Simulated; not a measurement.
A series of calculations on BNH$_{6}$O

**1. Relaxation**

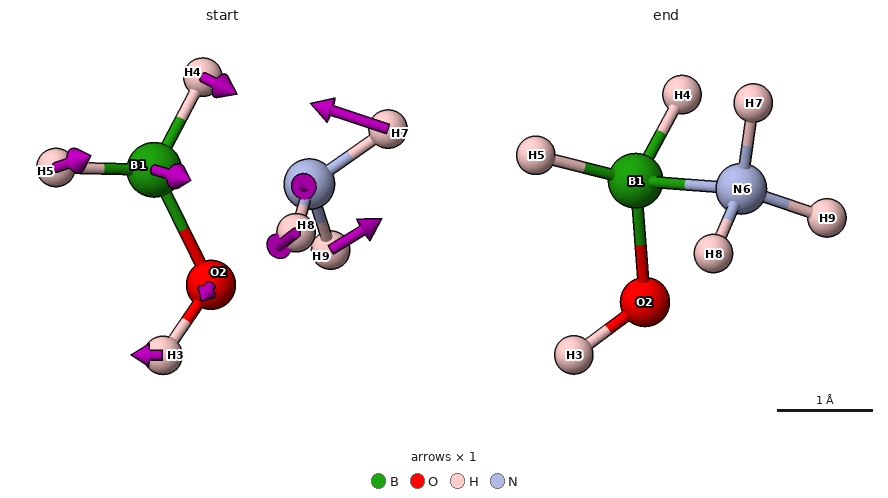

The structure of BNH6O before (left) and after (right) a relaxation, at one scale. The purple arrows give the displacements, at their true length.

Style: ball-and-stick. Shown from a free direction.

The run was meant to prepare an end point of a later path (reaction) calculation, from a guessed geometry; whether the relaxed structure still is that end point isn't judged here.

The calculation used RKS B3LYP-D4/6-31G*. Set-up: no spin polarisation; force threshold 0.03 eV/Å; at most 50 steps.

Question: Summarise the run.

Answer: The atom that moves furthest after the best rigid fit is H7 (0.88 Å). By element the largest moves are H 0.88 Å, B 0.60 Å, N 0.46 Å, O 0.24 Å. Near-neighbour distances that change, for instance: B1–N6 2.745 → 1.735 Å, B1–O2 1.388 → 1.431 Å, B1–H4 1.193 → 1.214 Å, B1–H5 1.197 → 1.217 Å. New bonds form, among them: B1–N6 (2.74 → 1.73 Å). Among the angles between lasting bonds that change: H4–B1–H5 123.2° → 115.1°, O2–B1–H5 120.4° → 117.2°, O2–B1–H4 116.1° → 113.8°. After 12 accepted moves (13 points after the start) the energy has fallen by 0.416 eV. The largest force component goes from 0.69 to 0.022 eV/Å. The line search rejected the trial step at point 8 of the run, counted from 0. The forces were under the threshold at step 10 (counted from 0), but the run went on from there.

Limits of the set-up: the start holds two separate molecules, 2.2 Å apart at their closest, whose relative position is a soft coordinate.

**2. Relaxation**

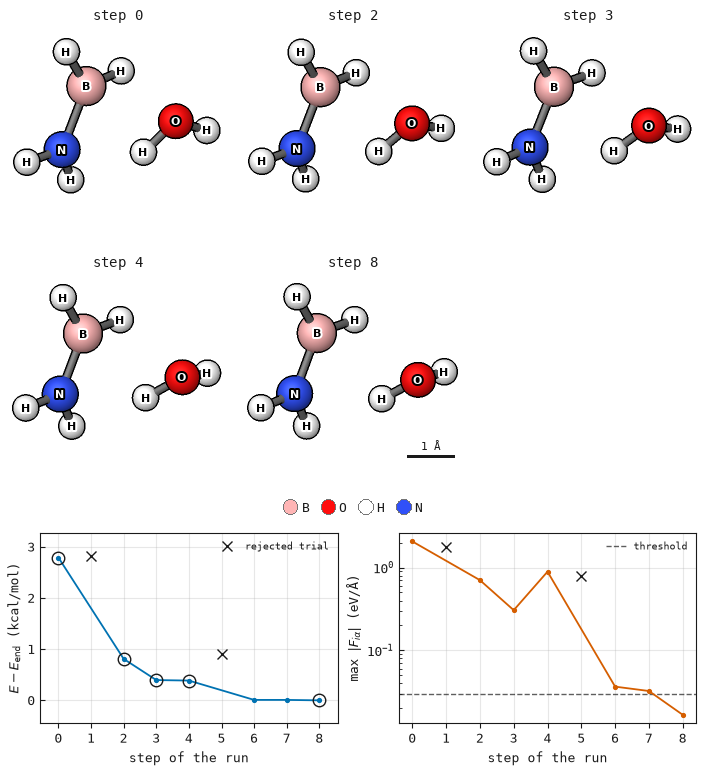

Frames of a relaxation of BNH6O, marked on the history of the run. The picture is a ball-and-stick view, seen at a tilt.

The run was meant to prepare an end point of a later path (reaction) calculation, from a guessed geometry; whether the relaxed structure still is that end point isn't judged here.

Computed with an electronic-structure code, RKS B3LYP-D4/6-31G*. Settings: no spin polarisation; force threshold 0.03 eV/Å; at most 50 steps.

Describe the path.

The largest move after the best rigid fit is that of the O atom, 0.33 Å. By element the largest moves are O 0.33 Å, H 0.14 Å, B 0.11 Å, N 0.09 Å. Some distances before and after: B–N 1.477 → 1.401 Å, H–O 0.988 → 0.971 Å. After 6 accepted moves (8 points after the start) the energy has fallen by 2.79 kcal/mol. Largest force component: 2.1 eV/Å at the start, 0.017 eV/Å at the end. The line search rejected the trial steps at points 1, 5 of the run, counted from 0. The run took 20 s on 1 thread of Intel(R) Xeon(R) Platinum 8259CL CPU @ 2.50GHz (Skylake/Cascade Lake), on a shared host, peak memory 0.15 GiB. From step 0 to 2: the O atom moves most (0.08 Å), energy −1.98 kcal/mol. From step 2 to 3: an H atom moves most (0.07 Å), energy −0.41 kcal/mol. From step 3 to 4: the O atom moves most (0.15 Å), energy −0.01 kcal/mol. From step 4 to 8: an H atom moves most (0.08 Å), energy −0.39 kcal/mol.

```csv
step,"E − E(0), kcal/mol","largest force component, eV/Å",note
0,0.00,2.0641,
1,0.03,1.7728,rejected
2,-1.98,0.7043,
3,-2.39,0.3059,
4,-2.40,0.8912,
5,-1.89,0.7802,rejected
6,-2.78,0.0366,
7,-2.78,0.0324,
8,-2.79,0.0167,
```

Limits of the set-up: the start holds two separate molecules, 2.3 Å apart at their closest, whose relative position is a soft coordinate.

**3. Path**

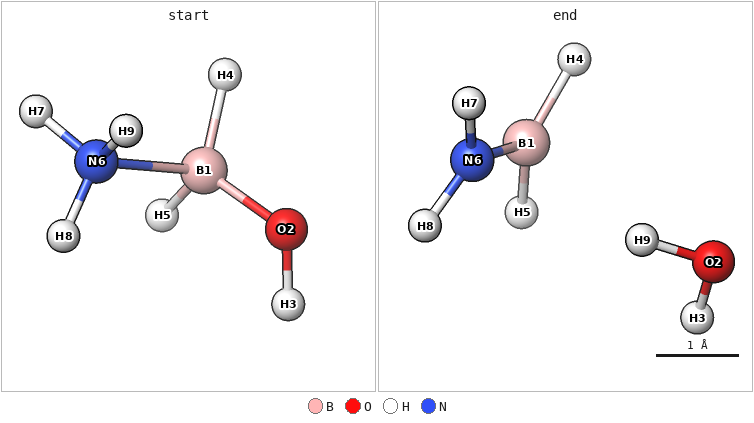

The two relaxed end points of a path for BNH6O. Style: ball-and-stick. Shown from a free direction.

Method: RKS B3LYP-D4/6-31G* in the program.

Run with 5 movable images; climbing image; force threshold 0.05 eV/Å; iteration limit 60.

Start:
```xyz
9

B     0.0576    0.1213    0.3540
O    -0.4840   -0.5330    1.5058
H    -1.4222   -0.7178    1.3767
H     1.2297   -0.1258    0.1568
H    -0.6380    0.1576   -0.6445
N     0.1544    1.7937    0.8037
H     0.6554    2.3529    0.1121
H    -0.7687    2.2049    0.9464
H     0.6555    1.8495    1.6910
```

End:
```xyz
9

B     0.2758    0.6422   -0.2983
O    -0.4280   -0.3997    2.4262
H    -1.2544   -0.6753    2.0019
H     1.3403    0.1078   -0.3588
H    -0.7212    0.1386   -0.7269
N     0.1839    1.9146    0.2801
H     0.9899    2.4260    0.6156
H    -0.6681    2.4599    0.2968
H    -0.2785    0.4893    2.0655
```

### What barrier does the band find between them, and by what path?

The highest point, image 4, lies 23.8 kcal/mol above the start and 11.0 kcal/mol above the end; the end is at +12.8 kcal/mol relative to the start. Breaking: B1–O2 (1.43 → 1.64 at the top → 3.00 Å), N6–H9 (1.02 → 1.38 at the top → 2.33 Å). Forming: O2–H9 (2.65 → 1.18 at the top → 0.97 Å). The band is converged.

Energies of the converged images:

```tsv
image	path (Å)	E (kcal/mol)
0	0.00	0.0
1	0.55	0.4
2	1.10	1.0
3	1.65	5.9
4	2.20	23.8
5	2.90	15.5
6	3.60	12.8
```

The geometry at the top of the path:

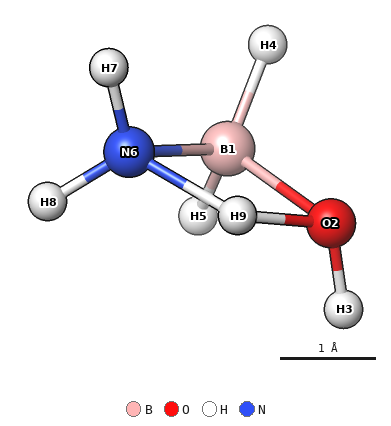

The run took 2.8 min on 1 thread of Intel(R) Xeon(R) Platinum 8259CL CPU @ 2.50GHz (Skylake/Cascade Lake), on a shared host, peak memory 0.13 GiB.
